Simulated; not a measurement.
**Simulated STM of silicene, 2 layers, AA**

Aim: Tersoff-Hamann images and vacuum spectra of silicene, 2 layers, AA.

Program: an electronic-structure code. Level of theory: plane-wave DFT, LDA, built-in PAW, in the first sound run; inputs show where later runs differ. Results are calculated unless marked as measured.

## (1) Starting point

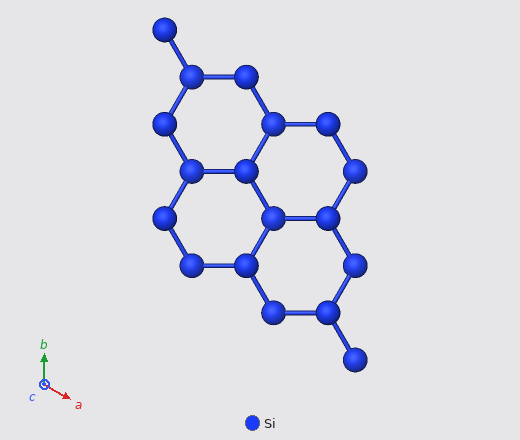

Start, viewed from above; silicon blue. 3×3×1 cells are drawn.

The cell holds 4 atoms: 4 Si. Its edges and angles: a = 3.870 Å, b = 3.870 Å, c = 38.800 Å, α = 90.0°, β = 90.0°, γ = 120.0°. Vacuum lies along c.

## (2) Relaxation

The starting cell is a guess, so the in-plane lattice and the atoms are relaxed first, with the slab cut off from its images along the normal.

input.yaml

```yaml
crystal:
  lattice:
    - [3.87, 0.0, 0.0]
    - [-1.935, 3.3515183126, 0.0]
    - [0.0, 0.0, 38.8000000004]
  atoms:
    - { symbol: Si, position: [0.6666666667, 0.3333333333, 0.449742268] }
    - { symbol: Si, position: [0.3333333333, 0.6666666667, 0.4613402062] }
    - { symbol: Si, position: [0.6666666667, 0.3333333333, 0.5386597938] }
    - { symbol: Si, position: [0.3333333333, 0.6666666667, 0.550257732] }
  periodic: [true, true, false]
kpoints:
  mp_grid: { grid: [8, 8, 1] }
hamiltonian:
  xc: lda
scf:
  occupations: { method: fermi_dirac, width: 0.05 }
  convergence: { dr2_threshold: 1.0e-09 }
relax:
  f_tol: 0.015
  max_steps: 90
  cell: {}
output:
  write_potential: true
  write_density: true
  volumetric_format: npy
```

Launch:

```
> dft run input.yaml --threads 2 --pin off --max-ram 3072MiB --backend cpu --events-out ev --progress --plain --runs-dir out
```

Numbers of over 12 decimals in the logs are rounded to 6 here.

What it wrote:

```text
Warning: relax.cell: scf.convergence.dr2_threshold = 1e-9 eV is looser than the 2.07028621612e-10 eV advised for a relaxation that steers and ends on the stress (1e-10 eV for each atom of the cell: 4, times the square of relax.cell.stress_2d_tol = 0.05 N/m over 13.9 Å (the atoms' height at the walk's start and 5 Å past either face), 3.597e-2 GPa, over a crystal's default 0.05). What an SCF threshold leaves in a stress goes as its square root, and in the free energy as the threshold itself, and one threshold admits the most on a small cell: [figures from the program's tests cut] Set scf.convergence.dr2_threshold to 2.07028621612e-10 eV or tighter. [rest of the remark cut]
Engine: dft, aarch64-unknown-linux-gnu
Pseudopotentials: kind: paw
Pseudopotential: Si, paw, valence charge 4, recommended cutoff 420 eV (normal), Si.paw
Functional definition: SPW92
  exchange = slater_x
  correlation = pw_c
Crystal: 4 atoms, lattice volume = 503.251 Å³
Basis set: ecut = 420 eV, 9921 PW (Γ)
Bands: 12, of which v1, the nominal top of the filled ones, is band 8 counted from 1 (7 counted from 0)
Symmetry: 12 space group operations
Space group: P-3m1 (ITA 164), of the structure as read, at distance tolerance 8.0e-5 Å
k-points: 10 of 64
Non-local potential: Si, projectors of the file, l = 0: 2, l = 1: 2, l = 2: 2
PAW form: soft (Blöchl's): semilocal exchange-correlation on the pseudo side does not see the compensation charge
PAW frozen core: Si, regenerated for the run's functional, and the local potential with it (the file was generated under x = pbe(κ = 0.804, μ = 0.219515), c = pbe(β = 0.066725))
PAW one-centre angular grid: Si, 110 points (default); XC on 64 Gauss nodes
Initial density: superposition of atomic densities (neutral atoms: chi_scale 0, normalization atom), corrected by the library's trained network
Initial wavefunctions: pseudopotential atomic-orbital guess
Functional: x = slater, c = lda
SCF iter   1: F=—  HF=-2431.731592 eV  |F-HF|=—  |Δ(HF+E_count)|=         —  Δρ=1.72e-3  dr2=1.67e-2  ethr=1.77e-3  ⟨swp⟩=13.5  Hψ=1425  notcnv=0
preconditioner: auto → LDOS  [metal: Δε(μ)=0.128 eV  Ē_g=7.026 eV  σ=0.050 eV  W_gap=0.47  n_scr=18 (ndim 8)  ℏωp=6.6 eV  f_vac=0.773  D(μ)=2.24/eV (n_scr^D=10)  β→1.0]
SCF iter   2: F=—  HF=-2431.730960 eV  |F-HF|=—  |Δ(HF+E_count)|=   6.32e-4  Δρ=4.51e-4  dr2=1.93e-3  ethr=1.04e-4  ⟨swp⟩=3.5  Hψ=368  notcnv=0
SCF iter   3: F=—  HF=-2431.730886 eV  |F-HF|=—  |Δ(HF+E_count)|=   7.41e-5  Δρ=1.58e-4  dr2=3.11e-4  ethr=1.21e-5  ⟨swp⟩=3.2  Hψ=249  notcnv=0
SCF iter   4: F=—  HF=-2431.730831 eV  |F-HF|=—  |Δ(HF+E_count)|=   5.48e-5  Δρ=3.19e-5  dr2=1.39e-5  ethr=1.94e-6  ⟨swp⟩=2.9  Hψ=235  notcnv=0
SCF iter   5: F=—  HF=-2431.730831 eV  |F-HF|=—  |Δ(HF+E_count)|=   3.37e-7  Δρ=8.80e-6  dr2=9.11e-7  ethr=8.71e-8  ⟨swp⟩=2.7  Hψ=234  notcnv=0
SCF iter   6: F=—  HF=-2431.730834 eV  |F-HF|=—  |Δ(HF+E_count)|=   2.91e-6  Δρ=1.29e-6  dr2=1.88e-8  ethr=5.70e-9  ⟨swp⟩=2.8  Hψ=241  notcnv=0
SCF iter   7: F=—  HF=-2431.730834 eV  |F-HF|=—  |Δ(HF+E_count)|=   1.95e-8  Δρ=4.45e-7  dr2=2.19e-9  ethr=1.17e-10  ⟨swp⟩=3.4  Hψ=256  notcnv=0
SCF iter   8: F=-2431.730834 eV  HF=-2431.730834 eV  |F-HF|=2.27e-10  |Δ(HF+E_count)|=  6.14e-11  Δρ=1.01e-7  dr2=8.00e-11  ethr=6.25e-12  ⟨swp⟩=10.9  Hψ=912  notcnv=0
SCF 1 converged in 8 iterations: F = -2431.730834 eV  dr2 = 8.00e-11
  greatest PAW one-centre occupation: 0.656 electrons in one spin orbital (limit 2), on the Si atom at site 2 (counted from 0), in its partial waves of l = 0
relax step   1: F+E_penalty+E_count = -2431.73083354 eV  Δ(F+E_penalty+E_count) = +0.000e0 eV  max|allowed force component| = 4.754e-1 eV/Å  Δτ_max = 0.0000 Å  P = -1.765 N/m  Ω = 503.251 Å³  fix = [c, alpha, beta]  reactions: c -0.000 N/m  (8 SCF iters, accepted)
Crystal: 4 atoms, lattice volume = 496.690 Å³
Basis set: ecut = 420 eV, 9693 PW (Γ)
Initial density: handed on by an earlier stage of this run
Initial wavefunctions: those handed on with the density
iter 1 solved again at ethr=1.15e-3 eV; its pass at ethr=3.10e-3 eV (dr2=1.84e-1 eV) is discarded
SCF iter   1: F=—  HF=-2432.009141 eV  |F-HF|=—  |Δ(HF+E_count)|=         —  Δρ=4.50e-3  dr2=1.94e-1  ethr=1.15e-3  ⟨swp⟩=1.3  Hψ=1589  notcnv=0
preconditioner: auto → LDOS  [insulator: Δε(μ)=0.147 eV  Ē_g=7.181 eV  σ=0.050 eV  W_gap=0.62  n_scr=18 (ndim 8)  ℏωp=6.7 eV  f_vac=0.776  D(μ)=1.54/eV (n_scr^D=8)  ε∞_Penn≈1.9  β→1.0]
SCF iter   2: F=—  HF=-2431.987250 eV  |F-HF|=—  |Δ(HF+E_count)|=   2.19e-2  Δρ=1.97e-3  dr2=6.34e-2  ethr=1.15e-3  ⟨swp⟩=4.2  Hψ=303  notcnv=0
SCF iter   3: F=—  HF=-2431.974449 eV  |F-HF|=—  |Δ(HF+E_count)|=   1.28e-2  Δρ=4.29e-4  dr2=1.98e-3  ethr=3.96e-4  ⟨swp⟩=4.0  Hψ=296  notcnv=0
SCF iter   4: F=—  HF=-2431.973830 eV  |F-HF|=—  |Δ(HF+E_count)|=   6.19e-4  Δρ=8.79e-5  dr2=5.93e-5  ethr=1.24e-5  ⟨swp⟩=2.9  Hψ=254  notcnv=0
SCF iter   5: F=—  HF=-2431.973836 eV  |F-HF|=—  |Δ(HF+E_count)|=   6.49e-6  Δρ=1.43e-5  dr2=8.29e-7  ethr=3.71e-7  ⟨swp⟩=3.1  Hψ=249  notcnv=0
SCF iter   6: F=—  HF=-2431.973840 eV  |F-HF|=—  |Δ(HF+E_count)|=   4.02e-6  Δρ=2.00e-6  dr2=2.54e-8  ethr=5.18e-9  ⟨swp⟩=3.2  Hψ=240  notcnv=0
SCF iter   7: F=-2431.973840 eV  HF=-2431.973840 eV  |F-HF|=4.82e-10  |Δ(HF+E_count)|=   6.98e-8  Δρ=1.80e-7  dr2=2.49e-10  ethr=6.25e-12  ⟨swp⟩=10.7  Hψ=1146  notcnv=0
SCF 2 converged in 7 iterations: F = -2431.973840 eV  dr2 = 2.49e-10
  greatest PAW one-centre occupation: 0.658 electrons in one spin orbital (limit 2), on the Si atom at site 3 (counted from 0), in its partial waves of l = 0
relax step   2: F+E_penalty+E_count = -2431.97384033 eV  Δ(F+E_penalty+E_count) = -2.430e-1 eV  max|allowed force component| = 6.214e-1 eV/Å  Δτ_max = 0.1947 Å  P = -0.677 N/m  Ω = 496.690 Å³  energy of the carried Pulay correction = +3.067e-4 eV  fix = [c, alpha, beta]  reactions: c -0.000 N/m  (7 SCF iters, accepted)
Crystal: 4 atoms, lattice volume = 491.205 Å³
Basis set: ecut = 420 eV, 9561 PW (Γ)
iter 1 solved again at ethr=1.77e-3 eV; its pass at ethr=3.10e-3 eV (dr2=2.83e-1 eV) is discarded
SCF iter   1: F=—  HF=-2432.267471 eV  |F-HF|=—  |Δ(HF+E_count)|=         —  Δρ=4.62e-3  dr2=2.95e-1  ethr=1.77e-3  ⟨swp⟩=1.4  Hψ=1611  notcnv=0
preconditioner: auto → LDOS  [metal: Δε(μ)=0.107 eV  Ē_g=7.411 eV  σ=0.050 eV  W_gap=0.40  n_scr=18 (ndim 8)  ℏωp=6.7 eV  f_vac=0.782  D(μ)=2.91/eV (n_scr^D=12)  β→1.0]
SCF iter   2: F=—  HF=-2432.231294 eV  |F-HF|=—  |Δ(HF+E_count)|=   3.62e-2  Δρ=2.60e-3  dr2=7.32e-2  ethr=1.77e-3  ⟨swp⟩=4.1  Hψ=287  notcnv=0
[...]
[... from here on, the SCF cycles and remarks between the steps are left out ...]
relax step   4: F+E_penalty+E_count = -2432.30168524 eV  Δ(F+E_penalty+E_count) = -8.709e-2 eV  max|allowed force component| = 3.367e-1 eV/Å  Δτ_max = 0.1948 Å  P = -1.235 N/m  Ω = 492.721 Å³  energy of the carried Pulay correction = +4.941e-4 eV  fix = [c, alpha, beta]  reactions: c -0.000 N/m  (9 SCF iters, accepted)
relax step   5: F+E_penalty+E_count = -2432.33551988 eV  Δ(F+E_penalty+E_count) = -3.383e-2 eV  max|allowed force component| = 4.489e-1 eV/Å  Δτ_max = 0.1938 Å  P = -3.299 N/m  Ω = 485.318 Å³  energy of the carried Pulay correction = +8.478e-4 eV  fix = [c, alpha, beta]  reactions: c -0.000 N/m  (8 SCF iters, accepted)
relax step   6: F+E_penalty+E_count = -2432.40109294 eV  Δ(F+E_penalty+E_count) = -6.557e-2 eV  max|allowed force component| = 1.712e-1 eV/Å  Δτ_max = 0.0619 Å  P = -1.083 N/m  Ω = 474.333 Å³  energy of the carried Pulay correction = +1.383e-3 eV  fix = [c, alpha, beta]  reactions: c -0.000 N/m  (8 SCF iters, accepted)
relax step   7: F+E_penalty+E_count = -2432.40328845 eV  Δ(F+E_penalty+E_count) = -2.196e-3 eV  max|allowed force component| = 3.347e-1 eV/Å  Δτ_max = 0.0778 Å  P = +1.139 N/m  Ω = 452.329 Å³  energy of the carried Pulay correction = +2.491e-3 eV  fix = [c, alpha, beta]  reactions: c +0.000 N/m  (8 SCF iters, accepted)
relax step   8: F+E_penalty+E_count = -2432.43350592 eV  Δ(F+E_penalty+E_count) = -3.022e-2 eV  max|allowed force component| = 9.565e-3 eV/Å  Δτ_max = 0.0565 Å  P = -0.042 N/m  Ω = 460.905 Å³  energy of the carried Pulay correction = +2.053e-3 eV  fix = [c, alpha, beta]  reactions: c -0.000 N/m  (8 SCF iters, accepted)
relax step   9: F+E_penalty+E_count = -2432.43253032 eV  Δ(F+E_penalty+E_count) = +9.756e-4 eV  max|allowed force component| = 9.188e-3 eV/Å  Δτ_max = 0.0000 Å  P = -0.066 N/m  Ω = 460.905 Å³  fix = [c, alpha, beta]  reactions: c -0.000 N/m  stress off target by 6.56e-2 N/m on what of the cell is left free  SCF on the basis re-selected at this cell (its energy is not comparable with the rows above)  (4 SCF iters)
relax step  10: F+E_penalty+E_count = -2432.43258475 eV  Δ(F+E_penalty+E_count) = -5.444e-5 eV  max|allowed force component| = 4.057e-3 eV/Å  Δτ_max = 0.0015 Å  P = +0.004 N/m  Ω = 460.516 Å³  energy of the carried Pulay correction = +1.658e-5 eV  fix = [c, alpha, beta]  reactions: c +0.000 N/m  (5 SCF iters, accepted)
iter 1 solved again at ethr=1.38e-6 eV; its pass at ethr=3.10e-3 eV (dr2=2.21e-4 eV) is discarded
SCF iter   1: F=—  HF=-2432.432572 eV  |F-HF|=—  |Δ(HF+E_count)|=         —  Δρ=9.02e-7  dr2=5.96e-9  ethr=1.38e-6  ⟨swp⟩=5.1  Hψ=1981  notcnv=0
eigensolver tolerance schedule: the retry pair's looser diagonalisation over-reported the residual by 37053.68 of it (diagonalisation noise at an unbounded share of the residual, at the tolerance the schedule requests for it); recorded, not acted on — ethr = c·dr2/N_el stays at c = 1.0e-1
preconditioner: auto → LDOS  [insulator: Δε(μ)=0.251 eV  Ē_g=7.424 eV  σ=0.050 eV  W_gap=0.78  n_scr=18 (ndim 8)  ℏωp=6.9 eV  f_vac=0.778  D(μ)=0.70/eV (n_scr^D=6)  ε∞_Penn≈1.9  β→1.0]
SCF iter   2: F=—  HF=-2432.432571 eV  |F-HF|=—  |Δ(HF+E_count)|=   4.02e-7  Δρ=1.45e-6  dr2=3.83e-8  ethr=3.73e-11  ⟨swp⟩=6.3  Hψ=501  notcnv=0
SCF iter   3: F=—  HF=-2432.432571 eV  |F-HF|=—  |Δ(HF+E_count)|=   7.25e-9  Δρ=5.76e-7  dr2=2.03e-9  ethr=3.73e-11  ⟨swp⟩=2.9  Hψ=247  notcnv=0
SCF iter   4: F=—  HF=-2432.432571 eV  |F-HF|=—  |Δ(HF+E_count)|=  2.64e-10  Δρ=3.63e-7  dr2=1.13e-9  ethr=1.27e-11  ⟨swp⟩=1.4  Hψ=138  notcnv=0
SCF iter   5: F=-2432.432571 eV  HF=-2432.432571 eV  |F-HF|=1.42e-10  |Δ(HF+E_count)|=  1.79e-10  Δρ=1.49e-7  dr2=1.92e-10  ethr=6.25e-12  ⟨swp⟩=15.9  Hψ=1177  notcnv=0
SCF 11 converged in 5 iterations: F = -2432.432571 eV  dr2 = 1.92e-10
relax step  11: F+E_penalty+E_count = -2432.43257118 eV  Δ(F+E_penalty+E_count) = +1.357e-5 eV  max|allowed force component| = 4.066e-3 eV/Å  Δτ_max = 0.0000 Å  P = +0.004 N/m  Ω = 460.516 Å³  fix = [c, alpha, beta]  reactions: c +0.000 N/m  stress off target by 3.78e-3 N/m on what of the cell is left free  SCF on the basis re-selected at this cell (its energy is not comparable with the rows above)  (5 SCF iters)
basis re-selected at this cell: Δ(F+E_penalty+E_count) = +1.357e-5 eV, ΔP = -0.000 N/m vs the last step (what re-selecting the basis moved, of the pressure what is left beyond the Pulay correction that the steps carried, after the strain that the cell walked since its last selection, with what the two solves' SCF thresholds leave and, on support functions, any second-order correction that the steps lacked; it is no m [...]
WARN: The output density's exchange-correlation potential varies sharply where the density is thin. Do not read a vacuum level from v_tot or v_xc, or from such a field of the output density. On a cell that repeats whose density bears no net charge and no dipole along the vacuum's axis use v_es (v_loc + v_h of the components); under efield.dipole_correction with no amplitude use v_es + v_field, which holds any externa [...]
SCF converged after 5 iterations
Free energy (F): -2432.432571 eV
Harris-Foulkes:  -2432.432571 eV  (|F-HF|=1.42e-10)
Internal energy: -2432.426470 eV  (E = F + TS)
E sigma→0 (E₀):  -2432.429521 eV
Entropy (-TS):   -0.006101 eV (-1.525 meV/atom)
Fermi energy:    -4.909237 eV
--- Per-component energies (eV) ---
  E_band       = -160.847986
  E_kinetic    = 161.471402
  E_local      = -15582.301647  (includes V_loc(G=0)·N_el)
  E_nonlocal   = 108.363318
  E_hartree    = 7675.116573
  E_xc         = -219.189219
  E_vxc        = -188.279942  (∫ρ·V_xc dr)
  E_paw        = -1943.341781  (= ΣΔE_a)
  E_vpaw       = -10.334827  (= ΣTr[D̂ρ^β])
  E_aug_tail   = 0.000024  (compensation charges beyond the density's cutoff)
  E_ewald      = 7367.117536
  E_core_change = 0.337323  (= ΣΔE_core)
  E_smearing   = -0.006101  (= −TS)
  E_closure    = -0.000000  (closes the sum)
  Σ components = -2432.432571   (vs F -2432.432571, Δ=0.00e0)
--- Forces (eV/Å), atoms counted from 1 ---
  atom   1  Si    -0.00000000     0.00000000    -0.00029881
  atom   2  Si     0.00000000    -0.00000000     0.00406587
  atom   3  Si     0.00000000     0.00000000    -0.00406587
  atom   4  Si    -0.00000000    -0.00000000     0.00029881
  max |Σ_I F_I| component: 7.40e-17 eV/Å
--- 2D stress c σ (N/m, compression-positive) ---
        0.003781       0.000000      -0.000000
        0.000000       0.003781      -0.000000
       -0.000000      -0.000000       0.000000
  P = ½ c Tr σ = 0.0038 N/m
--- Band table (eV; the first three rows and the last of 10) ---
  k-point 0: bands = [... 4 lower, -6.4694, -6.3299, -4.6865, -4.3610, -4.3610, -3.1201, -2.5035, -2.5035]
  k-point 1: bands = [... 4 lower, -6.8633, -6.1652, -5.7720, -4.7300, -3.7997, -2.7737, -2.2021, -1.7228]
  k-point 2: bands = [... 4 lower, -7.8769, -7.5307, -5.7654, -5.3661, -4.4241, -2.7704, -2.3910, -1.4159]
  k-point 9: bands = [... 4 lower, -10.3390, -8.0570, -7.4327, -6.6545, -3.1160, -2.7266, -2.2753, -1.0267]
  the weakly bound empty levels are not read free of the cell's end (no_gap_told)
--- Relaxed structure (9 steps of the walk, 9 accepted, 2 SCFs on fresh bases) ---
  F+E_penalty+E_count = -2432.43257118 eV   max|allowed force component| = 4.066e-3 eV/Å   (the final SCF, on the basis selected at the relaxed cell)
  cell:  # Å, volume = 460.5164 Å³
    - [3.702042, 0, 0]
    - [-1.851021, 3.206063, 0]
    - [0, 0, 38.8000000004]
  atoms:
    - { symbol: Si, position: [0.666667, 0.333333, 0.453441] }
    - { symbol: Si, position: [0.333333, 0.666667, 0.478464] }
    - { symbol: Si, position: [0.666667, 0.333333, 0.521536] }
    - { symbol: Si, position: [0.333333, 0.666667, 0.546559] }
```

Run time: 68 s. Hardware: 2 threads of Arm Neoverse N1, shared host; peak memory 0.52 GiB.

Step by step:

```csv
step,energy less that of the first step (eV),largest force component (eV/Å),volume (Å³)
1,0.0000,0.4754,503.25
2,-0.2430,0.6213,496.69
3,-0.4838,0.6160,491.20
4,-0.5709,0.3367,492.72
5,-0.6047,0.4489,485.32
6,-0.6703,0.1712,474.33
7,-0.6725,0.3347,452.33
8,-0.7027,0.0096,460.90
9*,-0.7017,0.0092,460.90
10,-0.7018,0.0041,460.52
11*,-0.7017,0.0041,460.52
```

Relaxation steps marked * repeat the geometry before them on a plane-wave basis chosen anew for their cell, so energy and pressure can jump there.

The run keeps the 12 symmetry operations that it works with, so distortions that break them were not tested.

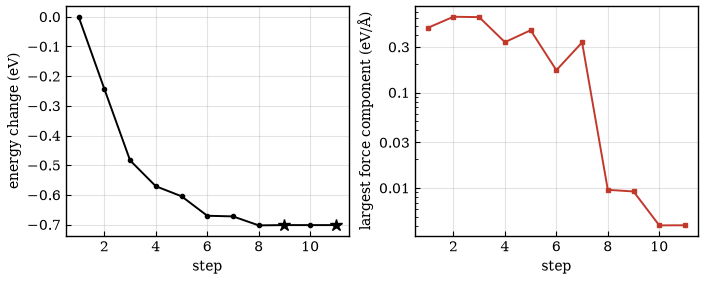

Energy and largest force along the relaxation. Stars mark steps on a basis chosen anew.

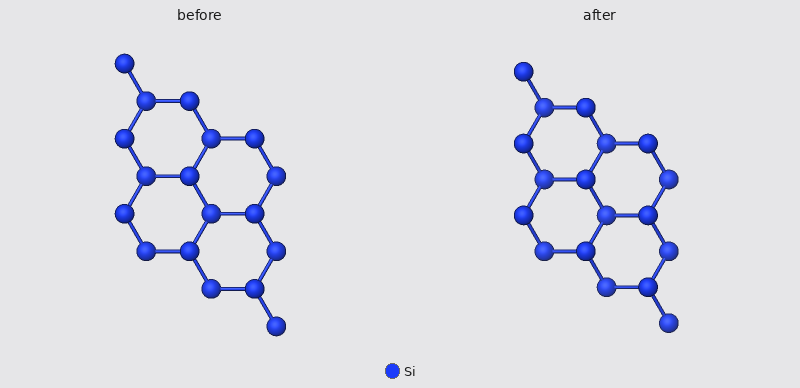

Before and after, at one scale.

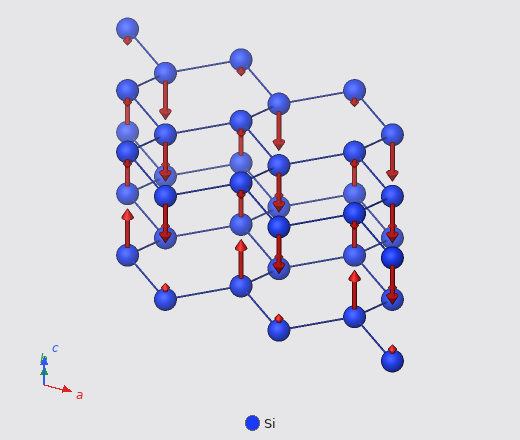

Displacements in the relaxation, exaggerated, measured against the changing cell; the longest in the cell stands for 0.66 Å. 3×3×1 cells are drawn.

```csv
cell as run,before,after,change
a (Å),3.870,3.702,-4.3 %
b (Å),3.870,3.702,-4.3 %
```

The atoms that moved most (Å, along periodic axes as changes of fractional coordinates times the final cell, across vacuum about the mean position):

```csv
atom,dx,dy,dz,length
Si3,0.000,0.000,-0.664,0.664
Si2,0.000,0.000,0.664,0.664
Si1,0.000,0.000,0.144,0.144
Si4,0.000,0.000,-0.144,0.144
```

Final coordinates:

```cif
data_structure
_symmetry_space_group_name_H-M 'P 1'
_symmetry_Int_Tables_number 1
_cell_length_a 3.7020
_cell_length_b 3.7020
_cell_length_c 38.8000
_cell_angle_alpha 90.000
_cell_angle_beta 90.000
_cell_angle_gamma 120.000
_cell_volume 460.52
loop_
_atom_site_label
_atom_site_type_symbol
_atom_site_fract_x
_atom_site_fract_y
_atom_site_fract_z
_atom_site_occupancy
Si1 Si 0.66667 0.33333 0.45344 1
Si2 Si 0.33333 0.66667 0.47846 1
Si3 Si 0.66667 0.33333 0.52154 1
Si4 Si 0.33333 0.66667 0.54656 1
```

This step gave:

| Property | Result |
| --- | --- |
| energy at zero smearing | -2432.4295 eV |

The lattice constant a goes from 3.870 to 3.702 Å.

(Part 1 of 3 ends here.)

[Logs are printed without paths, hosts, clocks, repeated set-up lines and the standing remarks that a program may print on its own settings, such as how far it seeks lower states.]

[Hosts, paths, dates, database ids (printed as entryN), source tags and the programs' standing remarks are cut or masked in the printed files.]
